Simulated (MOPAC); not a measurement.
## Frequency calculation of CH₈N₂OSi (part 1 of 4)

The run: frequency calculation of CH₈N₂OSi. Method and program: PM6, closed shell (MOPAC 23.2.5).

The geometry was optimised with PM6.

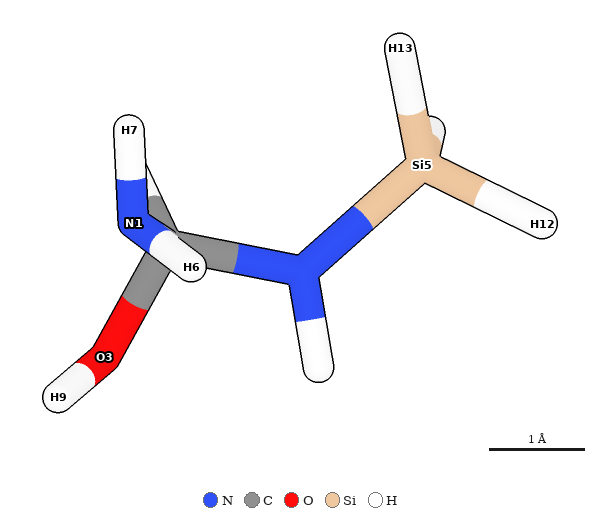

Figure 1. The input geometry (stick view, seen at a tilt; atoms are numbered from 1 in the order of the input). Bond lengths as drawn: C–H 1.12 Å, C–N 1.48 Å, C–O 1.43 Å, H–N 1.01 to 1.03 Å, H–O 0.98 Å, H–Si 1.47 Å and N–Si 1.74 Å.

**The input (ch8n2osi.mop)**
```
PM6 THERMO(298,398,100) FORCE THREADS=1 AUX(PRECISION=6)
job CH8N2OSi

N     -1.166605 1    -0.570932 1     1.314273 1
C     -0.346998 1    -0.848847 1     0.115602 1
O      0.401546 1    -2.037547 1     0.378286 1
N      0.680990 1     0.180328 1    -0.152227 1
Si     0.543435 1     1.595465 1    -1.163001 1
H     -0.688352 1    -0.013823 1     2.017756 1
H     -2.054314 1    -0.126481 1     1.105265 1
H     -0.974834 1    -1.074926 1    -0.785417 1
H      0.253488 1    -2.380179 1     1.288522 1
H      1.592057 1    -0.098942 1     0.244251 1
H      0.752434 1     1.316923 1    -2.590609 1
H      1.564641 1     2.557357 1    -0.715418 1
H     -0.808406 1     2.156650 1    -1.003778 1
```

Run on 1 thread of Arm Neoverse V2, 24 GiB of memory available, shared host.

Run as:
```bash
mopac ch8n2osi.mop
```

**Log**
```
MOPAC v23.2.5
PM6 CALCULATION RESULTS

 *  PM6        - The PM6 Hamiltonian to be used
 *  FORCE      - FORCE CALCULATION SPECIFIED
 *  THREADS=1  - MULTI-THREADING NOT USED
 *  AUX        - OUTPUT AUXILIARY INFORMATION
 *  THERMO     - THERMODYNAMIC QUANTITIES TO BE CALCULATED
PM6 THERMO(298,398,100) FORCE THREADS=1 AUX(PRECISION=6)
 job CH8N2OSi

   ATOM   CHEMICAL          X               Y               Z
  NUMBER   SYMBOL      (ANGSTROMS)     (ANGSTROMS)     (ANGSTROMS)

     1       N         -1.16660500  *  -0.57093200  *   1.31427300  *
     2       C         -0.34699800  *  -0.84884700  *   0.11560200  *
     3       O          0.40154600  *  -2.03754700  *   0.37828600  *
     4       N          0.68099000  *   0.18032800  *  -0.15222700  *
     5      Si          0.54343500  *   1.59546500  *  -1.16300100  *
     6       H         -0.68835200  *  -0.01382300  *   2.01775600  *
     7       H         -2.05431400  *  -0.12648100  *   1.10526500  *
     8       H         -0.97483400  *  -1.07492600  *  -0.78541700  *
     9       H          0.25348800  *  -2.38017900  *   1.28852200  *
    10       H          1.59205700  *  -0.09894200  *   0.24425100  *
    11       H          0.75243400  *   1.31692300  *  -2.59060900  *
    12       H          1.56464100  *   2.55735700  *  -0.71541800  *
    13       H         -0.80840600  *   2.15665000  *  -1.00377800  *

          CARTESIAN COORDINATES

    NO.       ATOM           X           Y           Z

     1         N         -1.1666     -0.5709      1.3143
     2         C         -0.3470     -0.8488      0.1156
     3         O          0.4015     -2.0375      0.3783
     4         N          0.6810      0.1803     -0.1522
     5        Si          0.5434      1.5955     -1.1630
     6         H         -0.6884     -0.0138      2.0178
     7         H         -2.0543     -0.1265      1.1053
     8         H         -0.9748     -1.0749     -0.7854
     9         H          0.2535     -2.3802      1.2885
    10         H          1.5921     -0.0989      0.2443
    11         H          0.7524      1.3169     -2.5906
    12         H          1.5646      2.5574     -0.7154
    13         H         -0.8084      2.1566     -1.0038

           Empirical Formula: C H8 N2 O Si  =    13 atoms

      MOLECULAR POINT GROUP   :   C1

      RHF CALCULATION, NO. OF DOUBLY OCCUPIED LEVELS = 16

          HEAT OF FORMATION =     -61.291893 KCALS/MOLE

          CARTESIAN COORDINATE DERIVATIVES

   NUMBER  ATOM         X            Y            Z

     1       N     -0.000819     0.000220     0.000931
     2       C      0.000183    -0.000253     0.000224
     3       O     -0.000637    -0.002462     0.000533
     4       N     -0.001134     0.000517     0.001745
     5      Si      0.003414    -0.000515     0.000905
     6       H      0.000197     0.000169    -0.000507
     7       H      0.000525     0.000486    -0.000200
     8       H      0.000048     0.001052    -0.001013
     9       H     -0.000368     0.000909     0.000198
    10       H      0.000486     0.000594    -0.001162
    11       H     -0.000996    -0.000172    -0.000675
    12       H     -0.000036    -0.000651    -0.001774
    13       H     -0.000863     0.000107     0.000795

 DIPOLE           X         Y         Z       TOTAL
 POINT-CHG.    -1.108    -1.694     0.067     2.025
 HYBRID        -0.470     0.887    -0.603     1.171
 SUM           -1.577    -0.806    -0.535     1.851

          GRADIENT NORM =   0.00618

          MOLECULAR WEIGHT =   92.17

          ROTATIONAL CONSTANTS IN CM(-1)

          A =    0.26137687   B =    0.06814413   C =    0.05842244

           PRINCIPAL MOMENTS OF INERTIA IN UNITS OF 10**(-40)*GRAM-CM**2

          A =      107.0973   B =      410.7875   C =      479.1438

          ORIENTATION OF MOLECULE IN FORCE CALCULATION

    NO.       ATOM         X         Y         Z

     1          N      -1.7521    0.6044    0.7201
     2          C      -0.2736    0.6044    0.7201
     3          O       0.1518    1.9687    0.7201
     4          N       0.3200    0.0350   -0.5092
     5         Si       0.7972   -1.6169   -0.8037
     6          H      -2.1620    0.6447   -0.2096
     7          H      -2.1583   -0.1835    1.2135
     8          H       0.1513    0.1509    1.6533
     9          H      -0.6038    2.5969    0.6732
    10          H       0.5561    0.7809   -1.1824
    11          H       2.1229   -1.9478   -0.2629
    12          H       0.8196   -1.8155   -2.2626
    13          H      -0.1868   -2.5100   -0.1698

    FIRST DERIVATIVES WILL BE USED IN THE CALCULATION OF SECOND DERIVATIVES

          ESTIMATED TIME TO COMPLETE CALCULATION =        0.61 SECONDS

    FOR POINT-GROUP C1   THERE ARE   1 UNIQUE SYMMETRY FUNCTIONS.

 STEP:   1 TIME =     0.01 SECS, INTEGRAL =      0.01 TIME LEFT: 172799.98
 STEP:   2 TIME =     0.01 SECS, INTEGRAL =      0.02 TIME LEFT: 172799.98
 STEP:   3 TIME =     0.00 SECS, INTEGRAL =      0.02 TIME LEFT: 172799.97
 STEP:   4 TIME =     0.00 SECS, INTEGRAL =      0.02 TIME LEFT: 172799.97
 STEP:   5 TIME =     0.01 SECS, INTEGRAL =      0.03 TIME LEFT: 172799.96
 STEP:   6 TIME =     0.00 SECS, INTEGRAL =      0.04 TIME LEFT: 172799.96
 STEP:   7 TIME =     0.00 SECS, INTEGRAL =      0.04 TIME LEFT: 172799.95
 STEP:   8 TIME =     0.01 SECS, INTEGRAL =      0.05 TIME LEFT: 172799.95
 STEP:   9 TIME =     0.00 SECS, INTEGRAL =      0.05 TIME LEFT: 172799.94
 STEP:  10 TIME =     0.00 SECS, INTEGRAL =      0.05 TIME LEFT: 172799.94
 STEP:  11 TIME =     0.01 SECS, INTEGRAL =      0.06 TIME LEFT: 172799.93
 STEP:  12 TIME =     0.01 SECS, INTEGRAL =      0.07 TIME LEFT: 172799.92
 STEP:  13 TIME =     0.01 SECS, INTEGRAL =      0.08 TIME LEFT: 172799.91
 STEP:  14 TIME =     0.00 SECS, INTEGRAL =      0.08 TIME LEFT: 172799.91
 STEP:  15 TIME =     0.00 SECS, INTEGRAL =      0.09 TIME LEFT: 172799.91
 STEP:  16 TIME =     0.01 SECS, INTEGRAL =      0.09 TIME LEFT: 172799.90
 STEP:  17 TIME =     0.00 SECS, INTEGRAL =      0.10 TIME LEFT: 172799.89
 STEP:  18 TIME =     0.00 SECS, INTEGRAL =      0.10 TIME LEFT: 172799.89
 STEP:  19 TIME =     0.01 SECS, INTEGRAL =      0.11 TIME LEFT: 172799.88
 STEP:  20 TIME =     0.00 SECS, INTEGRAL =      0.11 TIME LEFT: 172799.88
 STEP:  21 TIME =     0.00 SECS, INTEGRAL =      0.12 TIME LEFT: 172799.88
 STEP:  22 TIME =     0.00 SECS, INTEGRAL =      0.12 TIME LEFT: 172799.87
 STEP:  23 TIME =     0.00 SECS, INTEGRAL =      0.12 TIME LEFT: 172799.87
 STEP:  24 TIME =     0.00 SECS, INTEGRAL =      0.13 TIME LEFT: 172799.86
 STEP:  25 TIME =     0.00 SECS, INTEGRAL =      0.13 TIME LEFT: 172799.86
 STEP:  26 TIME =     0.01 SECS, INTEGRAL =      0.14 TIME LEFT: 172799.85
 STEP:  27 TIME =     0.00 SECS, INTEGRAL =      0.14 TIME LEFT: 172799.85
 STEP:  28 TIME =     0.00 SECS, INTEGRAL =      0.15 TIME LEFT: 172799.84
 STEP:  29 TIME =     0.00 SECS, INTEGRAL =      0.15 TIME LEFT: 172799.84
 STEP:  30 TIME =     0.00 SECS, INTEGRAL =      0.16 TIME LEFT: 172799.84
 STEP:  31 TIME =     0.00 SECS, INTEGRAL =      0.16 TIME LEFT: 172799.83
 STEP:  32 TIME =     0.00 SECS, INTEGRAL =      0.16 TIME LEFT: 172799.83
 STEP:  33 TIME =     0.01 SECS, INTEGRAL =      0.17 TIME LEFT: 172799.82
 STEP:  34 TIME =     0.00 SECS, INTEGRAL =      0.18 TIME LEFT: 172799.82
 STEP:  35 TIME =     0.00 SECS, INTEGRAL =      0.18 TIME LEFT: 172799.81
 STEP:  36 TIME =     0.00 SECS, INTEGRAL =      0.18 TIME LEFT: 172799.81
 STEP:  37 TIME =     0.00 SECS, INTEGRAL =      0.19 TIME LEFT: 172799.80
 STEP:  38 TIME =     0.01 SECS, INTEGRAL =      0.20 TIME LEFT: 172799.80
 STEP:  39 TIME =     0.00 SECS, INTEGRAL =      0.20 TIME LEFT: 172799.79

(To convert to Hartree/Bohr^2, multiply by (10^(-21) x N x a0^2)/(4.184 x 627.51) =  0.0642)

           FORCE MATRIX IN MILLIDYNES/ANGSTROM

                  N  1       C  2       O  3       N  4      Si  5       H  6
 ------------------------------------------------------------------------------
     N    1  11.125481
     C    2   4.165420  12.880206
     O    3   1.025070   3.685074   7.414014
     N    4   1.002632   3.812342   1.229737  10.873500
    Si    5   0.126599   0.802736   0.120802   3.709063   9.202382
     H    6   4.027013   0.777593   0.062874   0.065626   0.046737   4.571197
     H    7   4.037793   0.711969   0.113574   0.065681   0.046278   0.630691
     H    8   0.664555   3.076116   0.697715   0.651115   0.093449   0.085064
     H    9   0.110833   0.951516   3.185495   0.130215   0.046135   0.045864
     H   10   0.067334   0.820555   0.087636   3.729380   0.470648   0.025699
     H   11   0.020726   0.049305   0.014244   0.196729   2.632763   0.003313
     H   12   0.018279   0.038454   0.023551   0.222630   2.585985   0.005804
     H   13   0.021390   0.046245   0.018984   0.223188   2.604659   0.008274

                  H  7       H  8       H  9       H 10       H 11       H 12
 ------------------------------------------------------------------------------
     H    7   4.574938
     H    8   0.027438   4.114181
     H    9   0.017307   0.095512   3.728710
     H   10   0.011099   0.069093   0.027315   4.390719
     H   11   0.004521   0.003766   0.005139   0.016536   2.655666
     H   12   0.005261   0.008197   0.005206   0.026715   0.192933   2.648563
     H   13   0.008073   0.006280   0.004745   0.028633   0.197559   0.173898

                  H 13
 ------------------
     H   13   2.655140

          HEAT OF FORMATION =     -61.291893 KCALS/MOLE

          ZERO POINT ENERGY      56.568 KCAL/MOL

           NORMAL COORDINATE ANALYSIS (Total motion = 1 Angstrom)

   Root No.       1         2         3         4         5         6         7         8

                 1 A       2 A       3 A       4 A       5 A       6 A       7 A       8 A

                  43.6      64.5     135.0     183.5     272.9     359.5     404.1     504.9

           1    0.0202   -0.0024   -0.0009   -0.0235    0.0015    0.0324   -0.0133   -0.0340
           2   -0.0410    0.0115   -0.0093    0.0456    0.0135    0.0358    0.0432   -0.0263
           3   -0.0032    0.0257    0.0170    0.0121   -0.0142   -0.0086    0.0488    0.0118
           4    0.0195   -0.0022   -0.0005   -0.0237    0.0036    0.0370   -0.0152   -0.0311
           5    0.0135   -0.0033   -0.0024    0.0100   -0.0191    0.0291   -0.0208    0.0459
           6    0.0093   -0.0046    0.0019    0.0400   -0.0070   -0.0161   -0.0313   -0.0325
           7   -0.0285    0.0105   -0.0043   -0.0066   -0.0069   -0.0604   -0.0346    0.0354
           8    0.0281   -0.0071    0.0035    0.0095   -0.0089    0.0605   -0.0182    0.0335
           9   -0.0121   -0.0109   -0.0374   -0.0424   -0.0192    0.0651    0.0058    0.0216
          10    0.0521   -0.0315    0.0145    0.0036    0.0172   -0.0078    0.0445   -0.0117
          11    0.0124   -0.0066    0.0027   -0.0422    0.0097   -0.0259    0.0121   -0.0019
          12    0.0240   -0.0165    0.0093    0.0797   -0.0048   -0.0158   -0.0277   -0.0098
          13   -0.0286    0.0114   -0.0030    0.0229   -0.0026    0.0098    0.0107    0.0047
          14   -0.0045    0.0020   -0.0008   -0.0150    0.0039   -0.0476   -0.0108   -0.0214
          15   -0.0065    0.0019    0.0033   -0.0365    0.0040   -0.0132   -0.0045   -0.0064
          16    0.0258   -0.0209    0.0001   -0.0050    0.0001    0.0344   -0.0768   -0.0735
          17   -0.0859    0.0195    0.2588    0.0041   -0.1828    0.0574    0.1065   -0.0836
          18   -0.0077    0.0343    0.0272    0.0021   -0.0214   -0.0090    0.0824    0.0276
          19    0.0438    0.0001    0.0116   -0.0545   -0.0260    0.0260   -0.0309    0.0589
          20   -0.0376    0.0132   -0.1700    0.0861    0.1503    0.0258    0.0578   -0.0625
          21    0.0215    0.0303   -0.2260    0.0505    0.1785   -0.0315    0.0560    0.0378
          22    0.0309    0.0109   -0.0139   -0.0504   -0.0073    0.0581   -0.0108   -0.0325
          23    0.0482   -0.0100   -0.0068    0.0507   -0.0344    0.0176   -0.0452    0.0437
          24    0.0210   -0.0135    0.0060    0.0691   -0.0099   -0.0317   -0.0421   -0.0250
          25   -0.0489    0.0146   -0.0233   -0.0044   -0.0489   -0.1215   -0.0355    0.0642
          26    0.0002    0.0001    0.0031    0.0147   -0.0241   -0.0012   -0.0250    0.0705
          27   -0.0628    0.0202    0.2846   -0.0155    0.3565    0.1129   -0.0809    0.1029
          28    0.1119   -0.0699    0.0223    0.0380   -0.0028   -0.1428    0.1721    0.2014
          29    0.0179   -0.0117    0.0075   -0.0423    0.0248   -0.0774    0.0378   -0.0025
          30    0.0501   -0.0349    0.0153    0.0805    0.0035   -0.1132    0.0480    0.0615
          31   -0.0834   -0.0803   -0.0062    0.0442   -0.0082    0.0132   -0.0028    0.0192
          32   -0.1025   -0.0209   -0.0184   -0.0306   -0.0111   -0.0384   -0.0428    0.0482
          33    0.0677    0.2129    0.0000   -0.0987    0.0079   -0.0149    0.0098    0.0035
          34    0.0536    0.2450   -0.0076   -0.0003   -0.0087    0.0078    0.0149    0.0369
          35    0.0476    0.0678    0.0031    0.1097   -0.0118   -0.0264   -0.0825   -0.0453
          36   -0.0124   -0.0040    0.0028   -0.0546    0.0065   -0.0170    0.0062   -0.0025
          37   -0.1207   -0.0866   -0.0130    0.0569   -0.0168    0.0264   -0.0308    0.0369
          38    0.0286   -0.0298    0.0094   -0.0927    0.0289   -0.0780    0.0615   -0.0584
          39   -0.1029   -0.1963    0.0023   -0.0954    0.0177   -0.0316    0.0351   -0.0097

   Root No.       9        10        11        12        13        14        15        16

                 9 A      10 A      11 A      12 A      13 A      14 A      15 A      16 A

                 539.8     633.9     639.9     833.8     883.8     888.4     922.8     955.2

           1    0.0273    0.0027    0.0197   -0.0199    0.0334   -0.0200    0.0003   -0.0108
           2    0.0093   -0.0009    0.0048    0.0018   -0.0421    0.0159   -0.0024   -0.0069
           3   -0.0099    0.0034   -0.0037    0.0058   -0.0193    0.0084   -0.0010    0.0019
           4    0.0197    0.0020    0.0103   -0.0010   -0.0232    0.0106   -0.0018    0.0027
           5   -0.0145   -0.0050   -0.0071   -0.0027   -0.0159    0.0055   -0.0047   -0.0203
           6    0.0240   -0.0359   -0.0001    0.0513    0.0005    0.0088   -0.0018    0.0078
           7   -0.0159   -0.0038   -0.0082    0.0049    0.0067   -0.0008    0.0020    0.0098
           8   -0.0018   -0.0121    0.0004    0.0006    0.0234   -0.0073    0.0067    0.0214
           9   -0.0053    0.0021    0.0006   -0.0125    0.0008   -0.0019    0.0009   -0.0013
          10   -0.0273    0.0341   -0.0554   -0.0021   -0.0079    0.0114   -0.0006    0.0008
          11   -0.0055    0.0047   -0.0095    0.0891    0.0117    0.0088   -0.0060    0.0149
          12   -0.0048   -0.0040   -0.0288   -0.0297    0.0045   -0.0040    0.0008   -0.0068
          13   -0.0128   -0.0197    0.0114    0.0085   -0.0041   -0.0157    0.0088    0.0092
          14    0.0022    0.0033    0.0033   -0.0365   -0.0051   -0.0120    0.0024   -0.0315
          15   -0.0054    0.0218    0.0187    0.0021   -0.0028   -0.0097   -0.0182   -0.0017
          16    0.0682   -0.0509    0.0464    0.0733   -0.0869    0.0393   -0.0111    0.0064
          17    0.0185    0.0332   -0.0067   -0.0358    0.2005   -0.0804    0.0130    0.0180
          18   -0.0305    0.0326   -0.0204   -0.0431    0.0645   -0.0295    0.0064   -0.0035
          19   -0.0175    0.0070    0.0084   -0.0571   -0.1280    0.0360   -0.0068   -0.0571
          20    0.0266    0.0141    0.0036   -0.0035    0.1519   -0.0588    0.0077    0.0219
          21   -0.0228    0.0278   -0.0151   -0.0348    0.1180   -0.0503    0.0079    0.0018
          22    0.0313   -0.0056    0.0320    0.0043   -0.0304    0.0092   -0.0071   -0.0152
          23   -0.0024   -0.0267   -0.0038   -0.0144    0.0196   -0.0097    0.0002   -0.0063
          24    0.0201   -0.0362   -0.0096    0.0294    0.0202   -0.0005    0.0026    0.0146
          25   -0.0433    0.0007   -0.0282    0.0080    0.0328   -0.0115   -0.0019   -0.0169
          26   -0.0289   -0.0090   -0.0173    0.0021    0.0374   -0.0146    0.0009   -0.0114
          27    0.0017   -0.0104    0.0132   -0.0211   -0.0004   -0.0049   -0.0020   -0.0134
          28    0.1805    0.0019    0.2017   -0.0660   -0.0223   -0.0267    0.0170   -0.0274
          29    0.0314   -0.0310    0.0177    0.1626    0.0282    0.0099    0.0033    0.0417
          30    0.1030   -0.0540    0.0858    0.0426    0.0195   -0.0130    0.0168    0.0199
          31    0.0131    0.0373    0.0109    0.0042   -0.0021   -0.0075   -0.1658    0.0619
          32    0.2214    0.1235   -0.2051   -0.1046   -0.0560   -0.0158   -0.0733    0.2406
          33    0.0695   -0.0440   -0.1104   -0.0211   -0.0349   -0.0222    0.3651    0.0462
          34    0.0701   -0.0373   -0.0539   -0.0408    0.1129    0.2811   -0.2365   -0.0843
          35   -0.0946    0.2367    0.2308   -0.0497    0.0114    0.1656    0.0996    0.1931
          36    0.0109   -0.0135   -0.0168    0.0009   -0.0029   -0.0296   -0.0338   -0.0408
          37    0.0711    0.1197   -0.0309    0.0776    0.0534    0.1242    0.1604   -0.1725
          38   -0.0836   -0.2341    0.0315   -0.1802   -0.0078    0.0440   -0.0499    0.1723
          39    0.0014   -0.1063   -0.0056   -0.0912    0.0820    0.2854    0.1516    0.0164

   Root No.      17        18        19        20        21        22        23        24

                17 A      18 A      19 A      20 A      21 A      22 A      23 A      24 A

                1031.6    1078.5    1175.5    1194.9    1208.0    1284.3    1346.8    1386.1
```

The MOPAC run behind this (13 atoms in its input) needed 0.28 s of wall time on one thread of Arm Neoverse V2. The machine was shared with other jobs, which can slow a run.
